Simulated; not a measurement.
# Ga16P15N: levels at named points

The task, for Ga16P15N: read the levels at named points of the zone under several functionals.

Program: an electronic-structure code. Level of theory: DFT PBEsol, scalar-relativistic, plane waves, PAW. These are calculated values, not measurements.

That is the level of the relaxation; later steps name their own.

## Step 1: Starting point

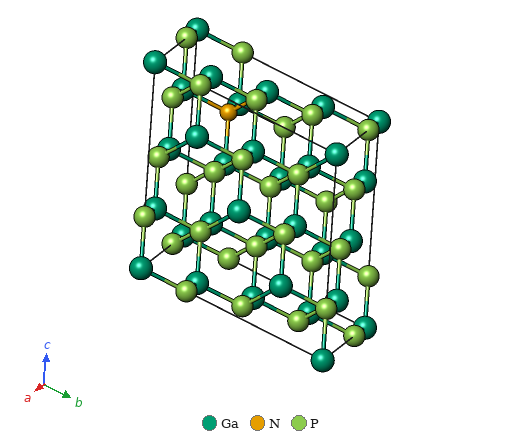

The starting structure, seen slightly off an axis (gallium teal, nitrogen amber, phosphorus green). Atoms on the faces are drawn again on the opposite ones.

Structure file:

```xyz
32
Lattice="-5.3915 5.3915 -5.3915 5.3915 5.3915 5.3915 5.3915 -5.3915 -5.3915" Properties=species:S:1:pos:R:3 pbc="T T T"
Ga    2.6958   -2.6958   -5.3915
Ga    5.3915   -2.6958   -2.6958
Ga    0.0000    0.0000   -5.3915
Ga    2.6958    2.6958   -5.3915
Ga    2.6958    0.0000   -2.6958
Ga    5.3915    2.6958   -2.6958
Ga    5.3915    0.0000    0.0000
Ga   -2.6958    2.6958   -5.3915
Ga    0.0000    2.6958   -2.6958
Ga    2.6958    5.3915   -2.6958
Ga    0.0000    0.0000    0.0000
Ga    2.6958    2.6958    0.0000
Ga    5.3915    2.6958    2.6958
Ga   -2.6958    5.3915   -2.6958
Ga    0.0000    5.3915    0.0000
Ga    2.6958    5.3915    2.6958
N     4.0436   -1.3479   -4.0436
P     6.7394   -1.3479   -1.3479
P     1.3479    1.3479   -4.0436
P     4.0436    4.0436   -4.0436
P     4.0436    1.3479   -1.3479
P     1.3479   -1.3479   -6.7394
P     6.7394    1.3479    1.3479
P    -1.3479    4.0436   -4.0436
P     1.3479    4.0436   -1.3479
P    -1.3479    1.3479   -6.7394
P     1.3479    1.3479    1.3479
P     4.0436    4.0436    1.3479
P     1.3479   -1.3479   -1.3479
P    -1.3479    6.7394   -1.3479
P     1.3479    6.7394    1.3479
P    -1.3479    1.3479   -1.3479
```

## Step 2: Probe: one point at the start

Contents of input.yaml:

```yaml
crystal:
  lattice:
    - [-5.39153133, 5.39153133, -5.39153133]
    - [5.39153133, 5.39153133, 5.39153133]
    - [5.39153133, -5.39153133, -5.39153133]
  atoms:
    - { symbol: Ga, position: [0.25, 0.0, 0.75] }
    - { symbol: Ga, position: [0.0, 0.25, 0.75] }
    - { symbol: Ga, position: [0.5, 0.0, 0.5] }
    - { symbol: Ga, position: [0.75, 0.5, 0.75] }
    - { symbol: Ga, position: [0.25, 0.25, 0.5] }
    - { symbol: Ga, position: [0.5, 0.75, 0.75] }
    - { symbol: Ga, position: [0.0, 0.5, 0.5] }
    - { symbol: Ga, position: [0.75, 0.0, 0.25] }
    - { symbol: Ga, position: [0.5, 0.25, 0.25] }
    - { symbol: Ga, position: [0.75, 0.75, 0.5] }
    - { symbol: Ga, position: [0.0, 0.0, 0.0] }
    - { symbol: Ga, position: [0.25, 0.5, 0.25] }
    - { symbol: Ga, position: [0.0, 0.75, 0.25] }
    - { symbol: Ga, position: [0.75, 0.25, 0.0] }
    - { symbol: Ga, position: [0.5, 0.5, 0.0] }
    - { symbol: Ga, position: [0.25, 0.75, 0.0] }
    - { symbol: "N", position: [0.25, 0.25, 0.75] }
    - { symbol: P, position: [0.0, 0.5, 0.75] }
    - { symbol: P, position: [0.5, 0.25, 0.5] }
    - { symbol: P, position: [0.75, 0.75, 0.75] }
    - { symbol: P, position: [0.25, 0.5, 0.5] }
    - { symbol: P, position: [0.5, 0.0, 0.75] }
    - { symbol: P, position: [0.0, 0.75, 0.5] }
    - { symbol: P, position: [0.75, 0.25, 0.25] }
    - { symbol: P, position: [0.5, 0.5, 0.25] }
    - { symbol: P, position: [0.75, 0.0, 0.5] }
    - { symbol: P, position: [0.0, 0.25, 0.0] }
    - { symbol: P, position: [0.25, 0.75, 0.25] }
    - { symbol: P, position: [0.0, 0.0, 0.25] }
    - { symbol: P, position: [0.75, 0.5, 0.0] }
    - { symbol: P, position: [0.5, 0.75, 0.0] }
    - { symbol: P, position: [0.25, 0.0, 0.0] }
basis:
  ecutwfc: 420
kpoints:
  mp_grid: { grid: [4, 4, 4] }
hamiltonian:
  xc: pbesol
scf:
  occupations: { method: gaussian, width: 0.1 }
output:
  forces: true
  stress: true
  eigenvalues: true
```

Started as:

```sh
$ dft run input.yaml --threads 8 --pin off --max-ram 22528MiB --backend cpu --events-out ev --progress --plain --runs-dir out
```

Standard output (excerpt; [...] marks lines left out):

```text
Warning: RAYON_NUM_THREADS=8 ignored (pool sized by the plan → 8); use --threads N
[...]
Pseudopotentials: kind: paw
Pseudopotential: Ga, paw, valence charge 13, recommended cutoff 420 eV (normal), Ga.paw
Pseudopotential: N, paw, valence charge 5, recommended cutoff 420 eV (normal), N.paw
Pseudopotential: P, paw, valence charge 5, recommended cutoff 420 eV (normal), P.paw
Functional definition: PBEsol
[...]
Crystal: 32 atoms, lattice volume = 626.897 Å³
Basis set: ecut = 420 eV, 12215 PW (Γ), exchange–correlation on 128×128×128 points (8 copies of the dense FFT grid, shifted against one another)
Bands: 176, of which v1, the nominal top of the filled ones, is band 144 counted from 1 (143 counted from 0)
[...]
E sigma→0 (E₀):  -71381.063975 eV
Fermi energy:    7.703738 eV
[...]
--- Forces (eV/Å), atoms counted from 1 ---
  atom   1  Ga     1.24655174     1.24655174     1.24655174
  atom   2  Ga    -1.24655174     1.24655174    -1.24655174
  atom   3  Ga     0.04246984     0.00097197    -0.00097197
  atom   4  Ga    -0.00097197    -0.04246984    -0.00097197
  atom   5  Ga     1.24655174    -1.24655174    -1.24655174
  atom   6  Ga     0.00097197    -0.04246984     0.00097197
  atom   7  Ga     0.00097197     0.00097197    -0.04246984
  atom   8  Ga    -0.00097197    -0.00097197    -0.04246984
[...]
--- Stress (GPa, compression-positive) ---
        0.286420       0.000000       0.000000
        0.000000       0.286420       0.000000
       -0.000000       0.000000       0.286420
  P = ⅓ Tr σ = 0.2864 GPa (2.864 kbar)
--- Band table (eV; the first three rows and the last of 8) ---
[...]
```

Run time: 19 s. Hardware: 8 threads of Arm Neoverse V1, shared host; peak memory 3.4 GiB.

Read-out: pressure 0.3 GPa, largest force 2.16 eV/Å, gap on this mesh 1.10 eV. Stress or forces are large, so a loose relaxation on a coarse mesh comes first.

## Step 3: Rough relaxation on the coarse mesh

input.yaml, as its differences from that of step 2:

```diff
@@ -50 +50,6 @@
   eigenvalues: true
+relax:
+  adjacent_minimum: "off"
+  f_tol: 0.05
+  max_steps: 80
+  cell: { stress_tol: 0.5 }
```

Started as:

```sh
$ dft run input.yaml --threads 8 --pin off --max-ram 22528MiB --backend cpu --events-out ev --progress --plain --runs-dir out
```

Standard output:

```text
Warning: RAYON_NUM_THREADS=8 ignored (pool sized by the plan → 8); use --threads N
Engine: dft, aarch64-unknown-linux-gnu
[... 5 set-up lines as earlier in the session ...]
  exchange = pbesol_x
  correlation = pbesol_c
Crystal: 32 atoms, lattice volume = 626.897 Å³
Basis set: ecut = 420 eV, 12215 PW (Γ), exchange–correlation on 128×128×128 points (8 copies of the dense FFT grid, shifted against one another)
Bands: 176, of which v1, the nominal top of the filled ones, is band 144 counted from 1 (143 counted from 0)
Symmetry: 24 space group operations
Space group: I-43m (ITA 217), of the structure as read, at distance tolerance 8.6e-5 Å
k-points: 8 of 64 (time reversal used)
Non-local potential: Ga, projectors of the file, l = 0: 2, l = 1: 2, l = 2: 3, l = 3: 1
Non-local potential: N, projectors of the file, l = 0: 2, l = 1: 2, l = 2: 1
Non-local potential: P, projectors of the file, l = 0: 2, l = 1: 2, l = 2: 2
PAW form: soft (Blöchl's): semilocal exchange-correlation on the pseudo side does not see the compensation charge
PAW frozen core: Ga, regenerated for the run's functional, and the local potential with it (the file was generated under x = pbe(κ = 0.804, μ = 0.2195149727645171), c = pbe(β = 0.06672455060314922))
PAW frozen core: N, regenerated for the run's functional, and the local potential with it (the file was generated under x = pbe(κ = 0.804, μ = 0.2195149727645171), c = pbe(β = 0.06672455060314922))
PAW frozen core: P, regenerated for the run's functional, and the local potential with it (the file was generated under x = pbe(κ = 0.804, μ = 0.2195149727645171), c = pbe(β = 0.06672455060314922))
PAW one-centre angular grid: Ga, 590 points (default); XC on 64 Gauss nodes
PAW one-centre angular grid: N, 110 points (default); XC on 64 Gauss nodes
PAW one-centre angular grid: P, 110 points (default); XC on 64 Gauss nodes
Initial density: superposition of atomic densities (neutral atoms: chi_scale 0, normalization atom), corrected by the library's trained network
Initial wavefunctions: pseudopotential atomic-orbital guess
Functional: x = pbesol(κ = 0.804, μ = 0.12345679012345678), c = pbesol(β = 0.046)
SCF iter   1: F=—  HF=-71381.158981 eV  |F-HF|=—  |Δ(HF+E_count)|=         —  Δρ=5.54e-3  dr2=2.75e-1  ethr=1.77e-3  ⟨swp⟩=8.2  Hψ=6668  notcnv=0  defer=5
preconditioner: auto → Resta (q_TF=auto, 2.397 Å⁻¹)  ε∞=4.3  [insulator: Δε(μ)=1.040 eV  Ē_g=13.898 eV  σ=0.100 eV  W_gap=1.00  n_scr=140 (ndim 8)  ℏωp=25.2 eV  f_vac=0.012  D(μ)=0.00/eV (n_scr^D=0)  ε∞_Penn≈4.3]
SCF iter   2: F=—  HF=-71381.077600 eV  |F-HF|=—  |Δ(HF+E_count)|=   8.14e-2  Δρ=3.08e-3  dr2=8.13e-2  ethr=9.55e-5  ⟨swp⟩=2.0  Hψ=2143  notcnv=0  defer=47
SCF iter   3: F=—  HF=-71381.068441 eV  |F-HF|=—  |Δ(HF+E_count)|=   9.16e-3  Δρ=2.05e-3  dr2=4.02e-2  ethr=2.82e-5  ⟨swp⟩=2.5  Hψ=1723  notcnv=0  defer=47
SCF iter   4: F=—  HF=-71381.063187 eV  |F-HF|=—  |Δ(HF+E_count)|=   5.25e-3  Δρ=4.89e-4  dr2=1.89e-3  ethr=1.40e-5  ⟨swp⟩=2.8  Hψ=1746  notcnv=0  defer=47
SCF iter   5: F=—  HF=-71381.064003 eV  |F-HF|=—  |Δ(HF+E_count)|=   8.16e-4  Δρ=3.21e-4  dr2=7.03e-4  ethr=6.56e-7  ⟨swp⟩=2.9  Hψ=2386  notcnv=0  defer=47
SCF iter   6: F=—  HF=-71381.063707 eV  |F-HF|=—  |Δ(HF+E_count)|=   2.96e-4  Δρ=1.04e-4  dr2=1.19e-4  ethr=2.44e-7  ⟨swp⟩=2.0  Hψ=2345  notcnv=0  defer=47
SCF iter   7: F=—  HF=-71381.063758 eV  |F-HF|=—  |Δ(HF+E_count)|=   5.14e-5  Δρ=3.02e-5  dr2=3.61e-6  ethr=4.14e-8  ⟨swp⟩=2.1  Hψ=1707  notcnv=0  defer=47
SCF iter   8: F=—  HF=-71381.063975 eV  |F-HF|=—  |Δ(HF+E_count)|=   2.17e-4  Δρ=1.27e-5  dr2=6.37e-7  ethr=1.25e-9  ⟨swp⟩=2.0  Hψ=2543  notcnv=0  defer=44
SCF iter   9: F=-71381.063975 eV  HF=-71381.063975 eV  |F-HF|=1.10e-8  |Δ(HF+E_count)|=   4.13e-7  Δρ=2.54e-6  dr2=3.74e-8  ethr=3.47e-11  ⟨swp⟩=11.1  Hψ=8766  notcnv=0
SCF 1 converged in 9 iterations: F = -71381.063975 eV  dr2 = 3.74e-8
relax step   1: F+E_penalty+E_count = -71381.06397493 eV  Δ(F+E_penalty+E_count) = +0.000e0 eV  max|allowed force component| = 1.247e0 eV/Å  Δτ_max = 0.0000 Å  P = +0.286 GPa  Ω = 626.897 Å³  (9 SCF iters, dr2 threshold 1.00e-7 eV, accepted)
[... 14 lines left out ...]
relax step   2: F+E_penalty+E_count = -71382.39416134 eV  Δ(F+E_penalty+E_count) = -1.330e0 eV  max|allowed force component| = 5.742e-1 eV/Å  Δτ_max = 0.1960 Å  P = +0.026 GPa  Ω = 623.121 Å³  energy of the carried Pulay correction = +1.338e-3 eV  (7 SCF iters, dr2 threshold 3.20e-6 eV, accepted)
[... 12 lines left out ...]
relax step   3: F+E_penalty+E_count = -71382.43457624 eV  Δ(F+E_penalty+E_count) = -4.041e-2 eV  max|allowed force component| = 7.353e-1 eV/Å  Δτ_max = 0.1835 Å  P = +0.652 GPa  Ω = 617.890 Å³  energy of the carried Pulay correction = +3.205e-3 eV  (7 SCF iters, dr2 threshold 3.20e-6 eV, accepted)
[... 10 lines left out ...]
relax step   4: F+E_penalty+E_count = -71382.63521579 eV  Δ(F+E_penalty+E_count) = -2.006e-1 eV  max|allowed force component| = 8.346e-2 eV/Å  Δτ_max = 0.0927 Å  P = -0.025 GPa  Ω = 622.295 Å³  energy of the carried Pulay correction = +1.632e-3 eV  (6 SCF iters, dr2 threshold 3.20e-6 eV, accepted)
[... 11 lines left out ...]
relax step   5: F+E_penalty+E_count = -71382.63770119 eV  Δ(F+E_penalty+E_count) = -2.485e-3 eV  max|allowed force component| = 3.372e-2 eV/Å  Δτ_max = 0.0109 Å  P = -0.022 GPa  Ω = 622.147 Å³  energy of the carried Pulay correction = +1.685e-3 eV  (6 SCF iters, dr2 threshold 4.35e-7 eV, accepted)
[... 12 lines left out ...]
relax step   6: F+E_penalty+E_count = -71382.63600301 eV  Δ(F+E_penalty+E_count) = +1.698e-3 eV  max|allowed force component| = 3.372e-2 eV/Å  Δτ_max = 0.0000 Å  P = -0.024 GPa  Ω = 622.147 Å³  stress off target by 2.35e-2 GPa  SCF on the basis re-selected at this cell (its energy is not comparable with the rows above)  (6 SCF iters)
basis re-selected at this cell: Δ(F+E_penalty+E_count) = +1.698e-3 eV, ΔP = -0.002 GPa vs the last step (what re-selecting the basis moved, of the pressure what is left beyond the Pulay correction that the steps carried, after the strain that the cell walked since its last selection, with what the two solves' SCF thresholds leave and, on support functions, any second-order correction that the steps lacked; it is no measure of the basis error at this ecutwfc). This SCF's stress stands 2.35e-2 GPa from its target on what of the cell is left free (relax.cell.stress_tol is 5.00e-1 GPa) and its largest allowed force component is 3.37e-2 eV/Å (relax.f_tol is 5.00e-2 eV/Å): within both
SCF converged after 6 iterations
Free energy (F): -71382.636003 eV
Harris-Foulkes:  -71382.636003 eV  (|F-HF|=2.91e-11)
Internal energy: -71382.636003 eV  (E = F + TS)
E sigma→0 (E₀):  -71382.636003 eV
Fermi energy:    7.760451 eV
--- Per-component energies (eV) ---
  E_band       = -900.452864
  E_kinetic    = 3039.249821
  E_local      = -35212.157787  (includes V_loc(G=0)·N_el)
  E_nonlocal   = 7376.911435
  E_hartree    = 16267.343768
  E_xc         = -2073.855221
  E_vxc        = -1920.377200  (∫ρ·V_xc dr)
  E_paw        = -39629.752348  (= ΣΔE_a)
  E_vpaw       = -6718.765145  (= ΣTr[D̂ρ^β])
  E_aug_tail   = -0.001677  (compensation charges beyond the density's cutoff)
  E_ewald      = -21164.901180
  E_core_change = 14.527185  (= ΣΔE_core)
  E_smearing   = -0.000000  (= −TS)
  E_closure    = 0.000000  (closes the sum)
  Σ components = -71382.636003   (vs F -71382.636003, Δ=0.00e0)
--- Forces (eV/Å), atoms counted from 1 ---
  atom   1  Ga    -0.01542051    -0.01542051    -0.01542051
  atom   2  Ga     0.01542051    -0.01542051     0.01542051
  atom   3  Ga     0.01347625    -0.00554265     0.00554265
  atom   4  Ga     0.00554265    -0.01347625     0.00554265
  atom   5  Ga    -0.01542051     0.01542051     0.01542051
  atom   6  Ga    -0.00554265    -0.01347625    -0.00554265
  atom   7  Ga    -0.00554265    -0.00554265    -0.01347625
  atom   8  Ga     0.00554265     0.00554265    -0.01347625
  atom   9  Ga    -0.00554265     0.00554265     0.01347625
  atom  10  Ga     0.00554265     0.01347625    -0.00554265
  atom  11  Ga    -0.00554265     0.01347625     0.00554265
  atom  12  Ga    -0.01347625     0.00554265     0.00554265
  atom  13  Ga     0.01347625     0.00554265    -0.00554265
  atom  14  Ga     0.00554265    -0.00554265     0.01347625
  atom  15  Ga     0.01542051     0.01542051    -0.01542051
  atom  16  Ga    -0.01347625    -0.00554265    -0.00554265
  atom  17  N     -0.00000000    -0.00000000    -0.00000000
  atom  18  P     -0.02161396     0.03371945    -0.02161396
  atom  19  P      0.02161396    -0.02161396    -0.03371945
  atom  20  P     -0.00000000     0.00000000     0.00000000
  atom  21  P      0.03371945    -0.02161396    -0.02161396
  atom  22  P      0.02161396     0.03371945     0.02161396
  atom  23  P      0.02161396     0.02161396     0.03371945
  atom  24  P     -0.00000000     0.00000000    -0.00000000
  atom  25  P     -0.02161396    -0.03371945     0.02161396
  atom  26  P     -0.03371945     0.02161396    -0.02161396
  atom  27  P     -0.02161396     0.02161396    -0.03371945
  atom  28  P     -0.00000000     0.00000000     0.00000000
  atom  29  P      0.02161396    -0.03371945    -0.02161396
  atom  30  P     -0.03371945    -0.02161396     0.02161396
  atom  31  P     -0.02161396    -0.02161396     0.03371945
  atom  32  P      0.03371945     0.02161396     0.02161396
  max |Σ_I F_I| component: 6.25e-17 eV/Å
--- Stress (GPa, compression-positive) ---
       -0.023512       0.000000       0.000000
       -0.000000      -0.023512       0.000000
        0.000000       0.000000      -0.023512
  P = ⅓ Tr σ = -0.0235 GPa (-0.235 kbar)
--- Band table (eV; the first three rows and the last of 8) ---
  k-point 0: bands = ["-8.5873", "-7.4795", "-7.4795", "-7.4704", "-7.4704", "-7.4704", "-7.4399", "-7.4399", "-7.4399", "-7.3984", "-7.3984", "-7.3984", "-7.3532", "-7.3487", "-7.3487", "-7.3487", "-7.3287", "-7.3287", "-7.3175", "-7.3175", "-7.3175", "-7.3127", "-7.3127", "-7.3101", "-7.3101", "-7.3101", "-7.3089", "-7.3089", "-7.2772", "-7.2772", "-7.2772", "-7.2686", "-7.2686", "-7.2686", "-7.2302", "-7.2302", "-7.2302", "-7.2171", "-7.2129", "-7.2129", "-7.2129", "-7.2114", "-7.2085", "-7.2085", "-7.2085", "-7.2079", "-7.2079", "-7.2079", "-7.2069", "-7.2069", "-7.1847", "-7.1847", "-7.1847", "-7.1823", "-7.1823", "-7.1823", "-7.1697", "-7.1697", "-7.1697", "-7.1438", "-7.1438", "-7.1421", "-7.1421", "-7.1421", "-7.1419", "-7.1397", "-7.1397", "-7.1397", "-7.1386", "-7.1386", "-7.1386", "-7.1368", "-7.1368", "-7.1364", "-7.1364", "-7.1364", "-7.1359", "-7.1184", "-7.1184", "-7.1184", "-6.2980", "-5.1069", "-3.4869", "-3.4869", "-3.4869", "-3.3614", "-3.3614", "-3.3614", "-3.3442", "-3.3442", "-3.3348", "-3.3348", "-3.3348", "-2.4533", "-2.2282", "-2.2282", "0.4166", "0.4166", "0.4166", "1.2035", "1.6154", "1.6154", "1.6154", "1.8496", "1.8496", "1.8678", "1.8678", "1.8678", "1.9165", "1.9165", "1.9165", "3.4239", "3.4239", "3.4239", "3.7609", "3.8223", "3.8223", "3.8223", "3.8286", "3.8286", "3.8286", "3.9179", "3.9179", "4.4171", "4.4171", "4.4171", "4.5669", "4.5669", "4.5669", "5.6415", "5.6415", "5.6415", "6.0602", "6.0602", "6.1487", "6.1487", "6.1487", "6.1979", "6.2491", "6.2491", "6.2491", "7.2808", "7.2808", "7.2808", "8.2285", "8.7241", "8.7241", "9.0703", "9.0703", "9.0703", "9.1807", "10.0802", "10.4088", "10.4088", "10.4088", "10.4800", "10.4800", "10.5953", "10.5953", "10.5953", "10.6092", "10.6092", "10.6092", "11.2936", "11.2936", "11.2936", "11.9101", "11.9101", "11.9101", "12.7429", "12.9009", "12.9009", "12.9009", "13.1063", "13.1063", "13.1458"]
[... 3 lines left out ...]
--- Relaxed structure (5 steps of the walk, 5 accepted, 1 SCFs on fresh bases) ---
  F+E_penalty+E_count = -71382.63600301 eV   max|allowed force component| = 3.372e-2 eV/Å   (the final SCF, on the basis selected at the relaxed cell)
  cell:  # Å, volume = 622.1466 Å³
    - [-5.377877472210796, 5.377877472210796, -5.377877472210796]
    - [5.377877472210796, 5.377877472210796, 5.377877472210796]
    - [5.377877472210796, -5.377877472210796, -5.377877472210796]
  atoms:
    - { symbol: Ga, position: [0.2499999999999999, 0.03187951401331984, 0.75] }
    - { symbol: Ga, position: [0.03187951401331984, 0.2499999999999999, 0.75] }
    - { symbol: Ga, position: [0.5048399405029043, 0.0027936534077568393, 0.5027936534077568] }
    - { symbol: Ga, position: [0.7520462870951475, 0.49720634659224316, 0.75] }
    - { symbol: Ga, position: [0.24999999999999997, 0.24999999999999997, 0.5318795140133198] }
    - { symbol: Ga, position: [0.49720634659224316, 0.7520462870951475, 0.75] }
    - { symbol: Ga, position: [0.002793653407756838, 0.5048399405029043, 0.5027936534077568] }
    - { symbol: Ga, position: [0.7479537129048526, -0.004839940502904316, 0.24795371290485252] }
    - { symbol: Ga, position: [0.49720634659224316, 0.25, 0.2520462870951474] }
    - { symbol: Ga, position: [0.7479537129048526, 0.7479537129048526, 0.49516005949709563] }
    - { symbol: Ga, position: [0.002793653407756839, 0.0027936534077568393, 0.004839940502904301] }
    - { symbol: Ga, position: [0.25, 0.49720634659224316, 0.2520462870951474] }
    - { symbol: Ga, position: [-0.004839940502904316, 0.7479537129048526, 0.24795371290485252] }
    - { symbol: Ga, position: [0.7520462870951474, 0.24999999999999994, -0.002793653407756863] }
    - { symbol: Ga, position: [0.46812048598668005, 0.46812048598668005, -0.03187951401331986] }
    - { symbol: Ga, position: [0.24999999999999994, 0.7520462870951474, -0.002793653407756863] }
    - { symbol: N, position: [0.24999999999999997, 0.24999999999999997, 0.75] }
    - { symbol: P, position: [0.004291373196732701, 0.494835769192127, 0.75] }
    - { symbol: P, position: [0.494835769192127, 0.25, 0.5042913731967327] }
    - { symbol: P, position: [0.75, 0.75, 0.75] }
    - { symbol: P, position: [0.25, 0.494835769192127, 0.5042913731967327] }
    - { symbol: P, position: [0.494835769192127, 0.004291373196732701, 0.75] }
    - { symbol: P, position: [0.005164230807872955, 0.7594556040046057, 0.505164230807873] }
    - { symbol: P, position: [0.75, 0.24999999999999997, 0.24999999999999997] }
    - { symbol: P, position: [0.4957086268032672, 0.4957086268032672, 0.24054439599539437] }
    - { symbol: P, position: [0.7594556040046057, 0.005164230807872955, 0.505164230807873] }
    - { symbol: P, position: [0.004291373196732673, 0.25, -0.005164230807872941] }
    - { symbol: P, position: [0.24999999999999997, 0.75, 0.24999999999999997] }
    - { symbol: P, position: [0.005164230807872955, 0.005164230807872955, 0.2594556040046056] }
    - { symbol: P, position: [0.7405443959953943, 0.4957086268032673, -0.004291373196732673] }
    - { symbol: P, position: [0.4957086268032673, 0.7405443959953943, -0.004291373196732673] }
    - { symbol: P, position: [0.25, 0.004291373196732673, -0.005164230807872941] }
```

Wall time 2.4 min (8 threads of Arm Neoverse V1, shared host); peak memory 3.4 GiB.

Relaxation path:

```csv
step,energy from step 1 (eV/cell),largest force component (eV/Å),pressure (GPa),volume (Å³)
1,0.0000,1.2466,0.29,626.90
2,-1.3302,0.5742,0.03,623.12
3,-1.3706,0.7353,0.65,617.89
4,-1.5712,0.0835,-0.03,622.29
5,-1.5737,0.0337,-0.02,622.15
6,-1.5720,0.0337,-0.02,622.15
```

Step 1 is the start. Step 6 repeats the geometry before it on a plane-wave basis chosen anew for that cell, so its energy need not be comparable with the rows above.

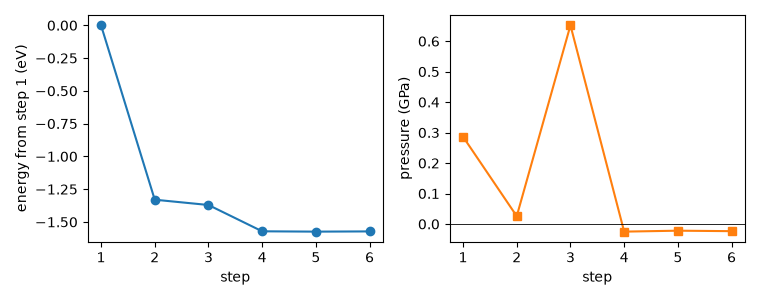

Energy and pressure along the relaxation.

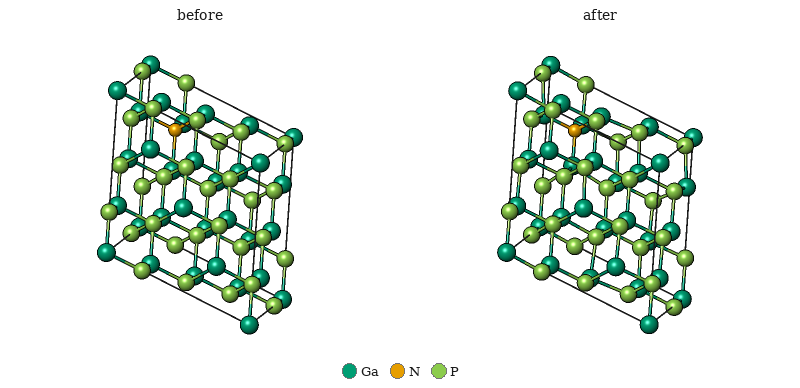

The structure before (left) and after (right) the relaxation, drawn at the same scale.

|  | before | after | change |
| --- | --- | --- | --- |
| a (Å) | 9.338 | 9.315 | -0.3 % |
| b (Å) | 9.338 | 9.315 | -0.3 % |
| c (Å) | 9.338 | 9.315 | -0.3 % |
| volume (Å³/atom) | 19.59 | 19.44 | -0.8 % |
| shortest distance (Å) | 2.335 | 2.032 | -13.0 % |
| space group (0.01 Å) | I-43m | I-43m | same |

The run keeps the 24 symmetry operations of the start, so it could not have lowered the symmetry.

[end of part 1 of 4]
